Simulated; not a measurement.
# Sc2GeSe: what a guessed cell relaxes into, part 2 of 3

Aim: relax a trial structure of Sc2GeSe and see where it ends.

DFT PBE, scalar-relativistic, plane waves, PAW. Earlier steps stand in the parts before.

## Step 3: A loose first relaxation

File input.yaml:

```yaml
crystal:
  lattice:
    - [4.42985057, 0.0, 0.0]
    - [0.0, 4.42985057, 0.0]
    - [0.0, 0.0, 5.05292529]
  atoms:
    - { symbol: Sc, position: [0.5, 0.0, 0.76356763] }
    - { symbol: Sc, position: [0.0, 0.5, 0.76356763] }
    - { symbol: Ge, position: [0.5, 0.5, 0.08265896] }
    - { symbol: Se, position: [0.0, 0.0, 0.99995892] }
basis:
  ecutwfc: 420
kpoints:
  mp_grid: { grid: [4, 4, 4] }
hamiltonian:
  xc: pbe
scf:
  occupations: { method: gaussian, width: 0.1 }
  lower_state_search: "off"
output:
  forces: true
  stress: true
  eigenvalues: true
relax:
  adjacent_minimum: "off"
  f_tol: 0.04
  max_steps: 70
  cell: { stress_tol: 0.4 }
```

Started as:

```
$ dft run input.yaml --threads 1 --pin off --max-ram 2560MiB --backend cpu --events-out ev --progress --plain --runs-dir out
```

What it wrote:

```text
Warning: RAYON_NUM_THREADS=1 ignored (pool sized by the plan → 1); use --threads N
Engine: dft, aarch64-unknown-linux-gnu
Pseudopotentials: kind: paw
Pseudopotential: Sc, paw, valence charge 11, recommended cutoff 420 eV (normal), Sc.paw
Pseudopotential: Ge, paw, valence charge 14, recommended cutoff 420 eV (normal), Ge.paw
Pseudopotential: Se, paw, valence charge 16, recommended cutoff 420 eV (normal), Se.paw
Functional definition: PBE
  parameter kappa = 0.804
  parameter beta = 0.06672455060314922
  exchange = pbe_x(kappa = kappa, mu = beta*pi^2/3)
  correlation = pbe_c(beta = beta)
Crystal: 4 atoms, lattice volume = 99.156 Å³
Basis set: ecut = 420 eV, 1969 PW (Γ), exchange–correlation on 60×60×72 points (8 copies of the dense FFT grid, shifted against one another)
Bands: 32, of which v1, the nominal top of the filled ones, is band 26 counted from 1 (25 counted from 0)
Symmetry: 8 space group operations
Space group: P4mm (ITA 99), of the structure as read, at distance tolerance 4.6e-5 Å
k-points: 18 of 64 (time reversal used)
Non-local potential: Sc, projectors of the file, l = 0: 3, l = 1: 2, l = 2: 3, l = 3: 1
Non-local potential: Ge, projectors of the file, l = 0: 2, l = 1: 2, l = 2: 3, l = 3: 1
Non-local potential: Se, projectors of the file, l = 0: 2, l = 1: 2, l = 2: 3, l = 3: 1
PAW form: soft (Blöchl's): semilocal exchange-correlation on the pseudo side does not see the compensation charge
PAW one-centre angular grid: Sc, 590 points (default); XC on 64 Gauss nodes
PAW one-centre angular grid: Ge, 590 points (default); XC on 64 Gauss nodes
PAW one-centre angular grid: Se, 590 points (default); XC on 64 Gauss nodes
Initial density: superposition of atomic densities (neutral atoms: chi_scale 0, normalization atom), corrected by the library's trained network
Initial wavefunctions: pseudopotential atomic-orbital guess
Functional: x = pbe(κ = 0.804, μ = 0.2195149727645171), c = pbe(β = 0.06672455060314922)
SCF iter   1: F=—  HF=-14036.070990 eV  |F-HF|=—  |Δ(HF+E_count)|=         —  Δρ=4.77e-3  dr2=4.38e-2  ethr=1.77e-3  ⟨swp⟩=4.6  Hψ=2194  notcnv=0
preconditioner: auto → LDOS  [insulator: Δε(μ)=0.140 eV  Ē_g=5.996 eV  σ=0.100 eV  W_gap=0.53  n_scr=26 (ndim 8)  ℏωp=14.9 eV  f_vac=0.011  D(μ)=4.12/eV (n_scr^D=28)  ε∞_Penn≈7.2  β→1.0]
SCF iter   2: F=—  HF=-14036.062899 eV  |F-HF|=—  |Δ(HF+E_count)|=   8.09e-3  Δρ=1.73e-3  dr2=3.40e-3  ethr=8.43e-5  ⟨swp⟩=2.0  Hψ=828  notcnv=0
preconditioner: auto → Resta (q_TF=auto, 2.450 Å⁻¹)  ε∞=7.2  [insulator: Δε(μ)=0.154 eV  Ē_g=5.997 eV  σ=0.100 eV  W_gap=0.53  n_scr=26 (ndim 8)  ℏωp=14.9 eV  f_vac=0.007  D(μ)=3.92/eV (n_scr^D=28)  ε∞_Penn≈7.2  β→0.5]
SCF iter   3: F=—  HF=-14036.062657 eV  |F-HF|=—  |Δ(HF+E_count)|=   2.42e-4  Δρ=6.54e-4  dr2=5.39e-4  ethr=6.53e-6  ⟨swp⟩=2.0  Hψ=707  notcnv=0
SCF iter   4: F=—  HF=-14036.062747 eV  |F-HF|=—  |Δ(HF+E_count)|=   8.94e-5  Δρ=1.92e-4  dr2=6.21e-5  ethr=1.04e-6  ⟨swp⟩=2.2  Hψ=774  notcnv=0
SCF iter   5: F=—  HF=-14036.062789 eV  |F-HF|=—  |Δ(HF+E_count)|=   4.24e-5  Δρ=6.10e-5  dr2=6.09e-6  ethr=1.20e-7  ⟨swp⟩=2.0  Hψ=1002  notcnv=0
SCF iter   6: F=—  HF=-14036.062787 eV  |F-HF|=—  |Δ(HF+E_count)|=   2.31e-6  Δρ=2.81e-5  dr2=1.15e-6  ethr=1.17e-8  ⟨swp⟩=2.0  Hψ=997  notcnv=0
SCF iter   7: F=—  HF=-14036.062787 eV  |F-HF|=—  |Δ(HF+E_count)|=   3.57e-8  Δρ=1.07e-5  dr2=1.87e-7  ethr=2.20e-9  ⟨swp⟩=2.0  Hψ=1006  notcnv=0
SCF iter   8: F=-14036.062787 eV  HF=-14036.062787 eV  |F-HF|=7.98e-9  |Δ(HF+E_count)|=   8.63e-8  Δρ=3.67e-6  dr2=1.58e-8  ethr=1.92e-10  ⟨swp⟩=6.2  Hψ=1835  notcnv=0
SCF 1 converged in 8 iterations: F = -14036.062787 eV  dr2 = 1.58e-8
relax step   1: F+E_penalty+E_count = -14036.06278679 eV  Δ(F+E_penalty+E_count) = +0.000e0 eV  max|allowed force component| = 1.226e0 eV/Å  Δτ_max = 0.0000 Å  P = +8.538 GPa  Ω = 99.156 Å³  (8 SCF iters, dr2 threshold 1.00e-7 eV, accepted)
Crystal: 4 atoms, lattice volume = 104.816 Å³
Basis set: ecut = 420 eV, 2057 PW (Γ), exchange–correlation on 60×60×72 points (8 copies of the dense FFT grid, shifted against one another)
Initial density: handed on by an earlier stage of this run
Initial wavefunctions: those handed on with the density
iter 1 solved again at ethr=7.16e-4 eV; its pass at ethr=3.10e-3 eV (dr2=3.72e-1 eV) is discarded
SCF iter   1: F=—  HF=-14036.973353 eV  |F-HF|=—  |Δ(HF+E_count)|=         —  Δρ=1.20e-2  dr2=3.73e-1  ethr=7.16e-4  ⟨swp⟩=1.0  Hψ=3705  notcnv=0
preconditioner: auto → Kerker (q_TF=auto, 2.427 Å⁻¹)  [metal: Δε(μ)=0.016 eV  Ē_g=5.744 eV  σ=0.100 eV  W_gap=0.09  n_scr=26 (ndim 8)  ℏωp=14.5 eV  f_vac=0.000  D(μ)=4.11/eV (n_scr^D=28)]
SCF iter   2: F=—  HF=-14036.919410 eV  |F-HF|=—  |Δ(HF+E_count)|=   5.39e-2  Δρ=5.63e-3  dr2=1.03e-1  ethr=7.16e-4  ⟨swp⟩=2.1  Hψ=717  notcnv=0
SCF iter   3: F=—  HF=-14036.898955 eV  |F-HF|=—  |Δ(HF+E_count)|=   2.05e-2  Δρ=1.49e-3  dr2=7.08e-3  ethr=1.98e-4  ⟨swp⟩=2.0  Hψ=800  notcnv=0
SCF iter   4: F=—  HF=-14036.897756 eV  |F-HF|=—  |Δ(HF+E_count)|=   1.20e-3  Δρ=5.48e-4  dr2=5.96e-4  ethr=1.36e-5  ⟨swp⟩=2.0  Hψ=1052  notcnv=0
SCF iter   5: F=—  HF=-14036.897269 eV  |F-HF|=—  |Δ(HF+E_count)|=   4.86e-4  Δρ=2.88e-4  dr2=1.63e-4  ethr=1.15e-6  ⟨swp⟩=2.0  Hψ=1009  notcnv=0
SCF iter   6: F=—  HF=-14036.897593 eV  |F-HF|=—  |Δ(HF+E_count)|=   3.24e-4  Δρ=1.05e-4  dr2=1.81e-5  ethr=3.13e-7  ⟨swp⟩=2.0  Hψ=1008  notcnv=0
SCF iter   7: F=—  HF=-14036.897595 eV  |F-HF|=—  |Δ(HF+E_count)|=   1.95e-6  Δρ=6.73e-5  dr2=5.81e-6  ethr=3.47e-8  ⟨swp⟩=2.0  Hψ=1009  notcnv=0
SCF iter   8: F=—  HF=-14036.897594 eV  |F-HF|=—  |Δ(HF+E_count)|=   1.35e-6  Δρ=2.21e-5  dr2=7.92e-7  ethr=1.12e-8  ⟨swp⟩=2.0  Hψ=1007  notcnv=0
SCF iter   9: F=-14036.897594 eV  HF=-14036.897594 eV  |F-HF|=1.84e-8  |Δ(HF+E_count)|=   3.19e-7  Δρ=6.55e-6  dr2=5.86e-8  ethr=7.69e-10  ⟨swp⟩=6.4  Hψ=2428  notcnv=0
SCF 2 converged in 9 iterations: F = -14036.897594 eV  dr2 = 5.86e-8
relax step   2: F+E_penalty+E_count = -14036.89759406 eV  Δ(F+E_penalty+E_count) = -8.348e-1 eV  max|allowed force component| = 4.739e-1 eV/Å  Δτ_max = 0.1066 Å  P = -0.351 GPa  Ω = 104.816 Å³  energy of the carried Pulay correction = -8.404e-4 eV  (9 SCF iters, dr2 threshold 4.00e-7 eV, accepted)
Crystal: 4 atoms, lattice volume = 103.249 Å³
Basis set: ecut = 420 eV, 2031 PW (Γ), exchange–correlation on 60×60×72 points (8 copies of the dense FFT grid, shifted against one another)
iter 1 solved again at ethr=1.79e-4 eV; its pass at ethr=3.10e-3 eV (dr2=9.31e-2 eV) is discarded
SCF iter   1: F=—  HF=-14037.424943 eV  |F-HF|=—  |Δ(HF+E_count)|=         —  Δρ=6.71e-3  dr2=9.28e-2  ethr=1.79e-4  ⟨swp⟩=1.4  Hψ=3843  notcnv=0
preconditioner: auto → Kerker (q_TF=auto, 2.434 Å⁻¹)  [metal: Δε(μ)=0.132 eV  Ē_g=5.710 eV  σ=0.100 eV  W_gap=0.49  n_scr=26 (ndim 8)  ℏωp=14.6 eV  f_vac=0.000  D(μ)=1.42/eV (n_scr^D=6)]
SCF iter   2: F=—  HF=-14037.414420 eV  |F-HF|=—  |Δ(HF+E_count)|=   1.05e-2  Δρ=3.58e-3  dr2=2.78e-2  ethr=1.78e-4  ⟨swp⟩=2.1  Hψ=655  notcnv=0
SCF iter   3: F=—  HF=-14037.410734 eV  |F-HF|=—  |Δ(HF+E_count)|=   3.69e-3  Δρ=8.64e-4  dr2=1.65e-3  ethr=5.35e-5  ⟨swp⟩=2.0  Hψ=846  notcnv=0
SCF iter   4: F=—  HF=-14037.410683 eV  |F-HF|=—  |Δ(HF+E_count)|=   5.08e-5  Δρ=4.02e-4  dr2=3.33e-4  ethr=3.17e-6  ⟨swp⟩=2.0  Hψ=1011  notcnv=0
SCF iter   5: F=—  HF=-14037.411029 eV  |F-HF|=—  |Δ(HF+E_count)|=   3.46e-4  Δρ=2.19e-4  dr2=9.11e-5  ethr=6.41e-7  ⟨swp⟩=2.0  Hψ=1007  notcnv=0
SCF iter   6: F=—  HF=-14037.411047 eV  |F-HF|=—  |Δ(HF+E_count)|=   1.80e-5  Δρ=7.69e-5  dr2=1.17e-5  ethr=1.75e-7  ⟨swp⟩=2.3  Hψ=864  notcnv=0
SCF iter   7: F=—  HF=-14037.411049 eV  |F-HF|=—  |Δ(HF+E_count)|=   2.04e-6  Δρ=3.91e-5  dr2=2.37e-6  ethr=2.25e-8  ⟨swp⟩=2.0  Hψ=1017  notcnv=0
SCF iter   8: F=—  HF=-14037.411048 eV  |F-HF|=—  |Δ(HF+E_count)|=   1.02e-6  Δρ=1.58e-5  dr2=4.93e-7  ethr=4.57e-9  ⟨swp⟩=2.0  Hψ=1012  notcnv=0
SCF iter   9: F=-14037.411048 eV  HF=-14037.411048 eV  |F-HF|=1.97e-8  |Δ(HF+E_count)|=   4.07e-8  Δρ=6.05e-6  dr2=7.48e-8  ethr=7.69e-10  ⟨swp⟩=6.8  Hψ=2648  notcnv=0
SCF 3 converged in 9 iterations: F = -14037.411048 eV  dr2 = 7.48e-8
relax step   3: F+E_penalty+E_count = -14037.41104805 eV  Δ(F+E_penalty+E_count) = -5.135e-1 eV  max|allowed force component| = 9.306e-1 eV/Å  Δτ_max = 0.0632 Å  P = -1.741 GPa  Ω = 103.249 Å³  energy of the carried Pulay correction = -6.124e-4 eV  (9 SCF iters, dr2 threshold 4.00e-7 eV, accepted)
[... from here on, the SCF cycles and remarks between the steps are left out ...]
relax step   4: F+E_penalty+E_count = -14037.95026673 eV  Δ(F+E_penalty+E_count) = -5.392e-1 eV  max|allowed force component| = 7.979e-1 eV/Å  Δτ_max = 0.0730 Å  P = -2.321 GPa  Ω = 100.883 Å³  energy of the carried Pulay correction = -2.614e-4 eV  (8 SCF iters, dr2 threshold 4.00e-7 eV, accepted)
relax step   5: F+E_penalty+E_count = -14038.43657969 eV  Δ(F+E_penalty+E_count) = -4.863e-1 eV  max|allowed force component| = 8.250e-1 eV/Å  Δτ_max = 0.0940 Å  P = -2.061 GPa  Ω = 96.762 Å³  energy of the carried Pulay correction = +3.701e-4 eV  (7 SCF iters, dr2 threshold 4.00e-7 eV, accepted)
relax step   6: F+E_penalty+E_count = -14038.84991263 eV  Δ(F+E_penalty+E_count) = -4.133e-1 eV  max|allowed force component| = 8.136e-1 eV/Å  Δτ_max = 0.1166 Å  P = -1.047 GPa  Ω = 91.894 Å³  energy of the carried Pulay correction = +1.151e-3 eV  (7 SCF iters, dr2 threshold 4.00e-7 eV, accepted)
relax step   7: F+E_penalty+E_count = -14039.17406967 eV  Δ(F+E_penalty+E_count) = -3.242e-1 eV  max|allowed force component| = 7.027e-1 eV/Å  Δτ_max = 0.1364 Å  P = +0.351 GPa  Ω = 87.062 Å³  energy of the carried Pulay correction = +1.967e-3 eV  (8 SCF iters, dr2 threshold 4.00e-7 eV, accepted)
relax step   8: F+E_penalty+E_count = -14039.37176230 eV  Δ(F+E_penalty+E_count) = -1.977e-1 eV  max|allowed force component| = 3.737e-1 eV/Å  Δτ_max = 0.1529 Å  P = +1.933 GPa  Ω = 82.821 Å³  energy of the carried Pulay correction = +2.719e-3 eV  (7 SCF iters, dr2 threshold 4.00e-7 eV, accepted)
relax step   9: F+E_penalty+E_count = -14039.42523892 eV  Δ(F+E_penalty+E_count) = -5.348e-2 eV  max|allowed force component| = 1.079e-1 eV/Å  Δτ_max = 0.1555 Å  P = +0.060 GPa  Ω = 84.613 Å³  energy of the carried Pulay correction = +2.397e-3 eV  (7 SCF iters, dr2 threshold 4.00e-7 eV, accepted)
relax step  10: F+E_penalty+E_count = -14039.43235992 eV  Δ(F+E_penalty+E_count) = -7.121e-3 eV  max|allowed force component| = 5.974e-2 eV/Å  Δτ_max = 0.0525 Å  P = -0.050 GPa  Ω = 84.136 Å³  energy of the carried Pulay correction = +2.482e-3 eV  (6 SCF iters, dr2 threshold 4.00e-7 eV, accepted)
relax step  11: F+E_penalty+E_count = -14039.43424133 eV  Δ(F+E_penalty+E_count) = -1.881e-3 eV  max|allowed force component| = 1.336e-2 eV/Å  Δτ_max = 0.0627 Å  P = -0.075 GPa  Ω = 83.637 Å³  energy of the carried Pulay correction = +2.572e-3 eV  (7 SCF iters, dr2 threshold 2.23e-7 eV, accepted)
Basis set: ecut = 420 eV, 1623 PW (Γ), exchange–correlation on 72×72×48 points (8 copies of the dense FFT grid, shifted against one another)
Initial wavefunctions: pseudopotential atomic-orbital guess (no wavefunctions were taken with the density)
iter 1 solved again at ethr=2.42e-7 eV; its pass at ethr=3.10e-3 eV (dr2=1.26e-4 eV) is discarded
SCF iter   1: F=—  HF=-14039.420939 eV  |F-HF|=—  |Δ(HF+E_count)|=         —  Δρ=2.34e-3  dr2=1.22e-4  ethr=2.42e-7  ⟨swp⟩=2.8  Hψ=3262  notcnv=0
preconditioner: auto → Kerker (q_TF=auto, 2.521 Å⁻¹)  [metal: Δε(μ)=0.074 eV  Ē_g=6.156 eV  σ=0.100 eV  W_gap=0.39  n_scr=18 (ndim 8)  ℏωp=16.2 eV  f_vac=0.000  D(μ)=1.08/eV (n_scr^D=4)]
SCF iter   2: F=—  HF=-14039.435152 eV  |F-HF|=—  |Δ(HF+E_count)|=   1.42e-2  Δρ=1.20e-3  dr2=3.55e-5  ethr=2.35e-7  ⟨swp⟩=2.0  Hψ=812  notcnv=0
SCF iter   3: F=—  HF=-14039.439674 eV  |F-HF|=—  |Δ(HF+E_count)|=   4.52e-3  Δρ=3.16e-4  dr2=3.06e-6  ethr=6.83e-8  ⟨swp⟩=2.0  Hψ=808  notcnv=0
SCF iter   4: F=—  HF=-14039.440019 eV  |F-HF|=—  |Δ(HF+E_count)|=   3.45e-4  Δρ=1.78e-5  dr2=2.69e-7  ethr=5.89e-9  ⟨swp⟩=2.0  Hψ=810  notcnv=0
SCF iter   5: F=—  HF=-14039.440019 eV  |F-HF|=—  |Δ(HF+E_count)|=   5.45e-8  Δρ=6.83e-6  dr2=5.02e-8  ethr=5.17e-10  ⟨swp⟩=2.0  Hψ=802  notcnv=0
SCF iter   6: F=—  HF=-14039.440019 eV  |F-HF|=—  |Δ(HF+E_count)|=   1.51e-8  Δρ=2.34e-6  dr2=6.80e-9  ethr=9.66e-11  ⟨swp⟩=2.0  Hψ=813  notcnv=0
SCF iter   7: F=-14039.440019 eV  HF=-14039.440019 eV  |F-HF|=9.46e-11  |Δ(HF+E_count)|=   1.95e-9  Δρ=1.06e-6  dr2=1.48e-9  ethr=4.92e-12  ⟨swp⟩=4.0  Hψ=1695  notcnv=0
SCF 12 converged in 7 iterations: F = -14039.440019 eV  dr2 = 1.48e-9
relax step  12: F+E_penalty+E_count = -14039.44001880 eV  Δ(F+E_penalty+E_count) = -5.777e-3 eV  max|allowed force component| = 1.328e-2 eV/Å  Δτ_max = 0.0000 Å  P = +0.074 GPa  Ω = 83.637 Å³  stress off target by 1.82e-1 GPa  SCF on the basis re-selected at this cell (its energy is not comparable with the rows above)  (7 SCF iters)
basis re-selected at this cell: Δ(F+E_penalty+E_count) = -5.777e-3 eV, ΔP = +0.149 GPa vs the last step (what re-selecting the basis moved, of the pressure what is left beyond the Pulay correction that the steps carried, after the strain that the cell walked since its last selection, with what the two solves' SCF thresholds leave and, on support functions, any second-order correction that the steps lacked; it is no measure of the basis error at this ecutwfc). The dense FFT grid was sized anew with the basis: this SCF ran on 36×36×24 points, the steps before it on 30×30×36, so part of this shift can come from that change (see relax.cell in the input reference). This SCF's stress stands 1.82e-1 GPa from its target on what of the cell is left free (relax.cell.stress_tol is 4.00e-1 GPa) and its largest allowed force component is 1.33e-2 eV/Å (relax.f_tol is 4.00e-2 eV/Å): within both
SCF converged after 7 iterations
Free energy (F): -14039.440019 eV
Harris-Foulkes:  -14039.440019 eV  (|F-HF|=9.46e-11)
Internal energy: -14039.434651 eV  (E = F + TS)
E sigma→0 (E₀):  -14039.437335 eV
Entropy (-TS):   -0.005368 eV (-1.342 meV/atom)
Fermi energy:    11.065331 eV
--- Per-component energies (eV) ---
  E_band       = -763.572582
  E_kinetic    = 754.714281
  E_local      = -6077.142645  (includes V_loc(G=0)·N_el)
  E_nonlocal   = -14.126582
  E_hartree    = 2660.542634
  E_xc         = -391.068030
  E_vxc        = -424.637639  (∫ρ·V_xc dr)
  E_paw        = -5840.557706  (= ΣΔE_a)
  E_vpaw       = -323.465765  (= ΣTr[D̂ρ^β])
  E_aug_tail   = -0.000273  (compensation charges beyond the density's cutoff)
  E_ewald      = -5131.796330
  E_smearing   = -0.005368  (= −TS)
  E_closure    = -0.000000  (closes the sum)
  Σ components = -14039.440019   (vs F -14039.440019, Δ=0.00e0)
--- Forces (eV/Å), atoms counted from 1 ---
  atom   1  Sc     0.00000000     0.00000000     0.01106005
  atom   2  Sc    -0.00000000     0.00000000     0.01106005
  atom   3  Ge     0.00000000     0.00000000    -0.01328931
  atom   4  Se     0.00000000    -0.00000000    -0.00885086
  max |Σ_I F_I| component: 2.01e-5 eV/Å
--- Stress (GPa, compression-positive) ---
        0.182235      -0.000000       0.000000
       -0.000000       0.182235       0.000000
        0.000000       0.000000      -0.142463
  P = ⅓ Tr σ = 0.0740 GPa (0.740 kbar)
--- Band table (eV; the first three rows and the last of 18) ---
  k-point 0: bands = ["-39.0357", "-39.0198", "-36.9895", "-36.9795", "-36.9738", "-36.9738", "-36.9720", "-17.7302", "-17.7302", "-17.6035", "-17.5923", "-17.5923", "-17.5831", "-12.6546", "-12.6321", "-12.6321", "-12.5926", "-12.5793", "-3.0809", "2.2349", "6.7320", "6.7320", "9.0344", "10.3261", "10.3619", "10.8149", "10.8149", "11.5326", "12.9075", "13.0771", "13.0771", "13.4420"]
  k-point 1: bands = ["-39.0294", "-39.0137", "-36.9895", "-36.9795", "-36.9741", "-36.9741", "-36.9705", "-17.7210", "-17.7210", "-17.6811", "-17.6548", "-17.5855", "-17.5855", "-12.6393", "-12.6348", "-12.6348", "-12.5906", "-12.5787", "-2.6881", "2.8749", "6.8349", "6.8349", "7.1320", "9.8423", "10.3117", "10.3117", "10.6392", "11.5603", "12.8542", "12.8989", "12.8989", "12.9993"]
  k-point 2: bands = ["-39.0230", "-39.0075", "-36.9896", "-36.9794", "-36.9745", "-36.9745", "-36.9691", "-17.7575", "-17.7255", "-17.7117", "-17.7117", "-17.5787", "-17.5787", "-12.6374", "-12.6374", "-12.6239", "-12.5886", "-12.5781", "-2.2105", "3.7494", "5.9821", "6.9399", "6.9399", "7.2971", "9.9184", "9.9184", "11.0104", "12.8044", "12.8044", "13.0189", "14.0116", "14.0800"]
  k-point 17: bands = ["-39.0149", "-39.0149", "-36.9909", "-36.9795", "-36.9740", "-36.9740", "-36.9694", "-17.7689", "-17.7391", "-17.7391", "-17.6565", "-17.6279", "-17.5414", "-12.6432", "-12.6432", "-12.6242", "-12.5910", "-12.5783", "-2.0350", "3.7810", "6.0362", "6.8157", "6.8157", "8.3696", "9.6373", "9.6373", "11.9838", "11.9838", "12.1803", "12.3127", "12.5188", "13.6054"]
--- Relaxed structure (11 steps of the walk, 11 accepted, 1 SCFs on fresh bases) ---
  F+E_penalty+E_count = -14039.44001880 eV   max|allowed force component| = 1.328e-2 eV/Å   (the final SCF, on the basis selected at the relaxed cell)
  cell:  # Å, volume = 83.6373 Å³
    - [4.968500804407437, -2.0275982326111926e-33, 3.686542241111259e-34]
    - [-2.3962524567223188e-33, 4.968500804407437, 0.0]
    - [4.205067920104663e-34, 0.0, 3.3880468850331096]
  atoms:
    - { symbol: Sc, position: [0.5, -2.3740687069924447e-68, 0.6873676575590865] }
    - { symbol: Sc, position: [-2.654764429878852e-33, 0.5, 0.6873676575590865] }
    - { symbol: Ge, position: [0.5, 0.5, 0.2607597307599852] }
    - { symbol: Se, position: [2.1167466641511014e-33, 2.2237448786501885e-82, 0.9742580941218425] }
```

Run time: 86 s. Hardware: 1 thread of Arm Neoverse V1, shared host; peak memory 0.37 GiB.

Step by step:

```csv
step,energy from step 1 (eV/cell),largest force component (eV/Å),pressure (GPa),volume (Å³)
1,0.0000,1.2256,8.54,99.16
2,-0.8348,0.4739,-0.35,104.82
3,-1.3483,0.9306,-1.74,103.25
4,-1.8875,0.7979,-2.32,100.88
5,-2.3738,0.8250,-2.06,96.76
6,-2.7871,0.8136,-1.05,91.89
7,-3.1113,0.7027,0.35,87.06
8,-3.3090,0.3737,1.93,82.82
9,-3.3625,0.1079,0.06,84.61
10,-3.3696,0.0597,-0.05,84.14
11,-3.3715,0.0134,-0.08,83.64
12,-3.3772,0.0133,0.07,83.64
```

Step 1 is the start. Step 12 repeats the geometry before it on a plane-wave basis chosen anew for that cell, so its energy need not be comparable with the rows above.

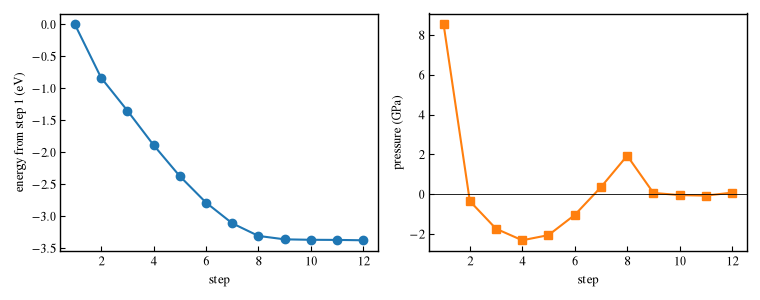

Energy and pressure along the relaxation.

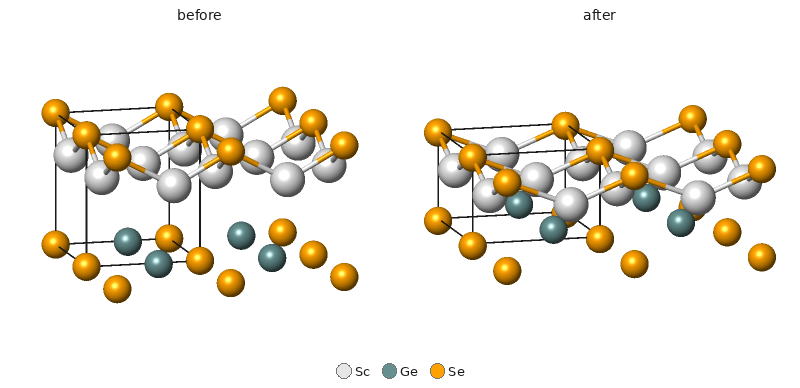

Before and after, at one scale.

|  | before | after | change |
| --- | --- | --- | --- |
| a (Å) | 4.430 | 4.969 | +12.2 % |
| b (Å) | 4.430 | 4.969 | +12.2 % |
| c (Å) | 5.053 | 3.388 | -32.9 % |
| volume (Å³/atom) | 24.79 | 20.91 | -15.7 % |
| shortest distance (Å) | 2.516 | 2.668 | +6.0 % |
| space group (0.01 Å) | P4mm | P4mm | same |

Forces and stress were held to the start's 8 operations: a distortion of lower symmetry was not tested.

(Part 2 of 3 ends here.)
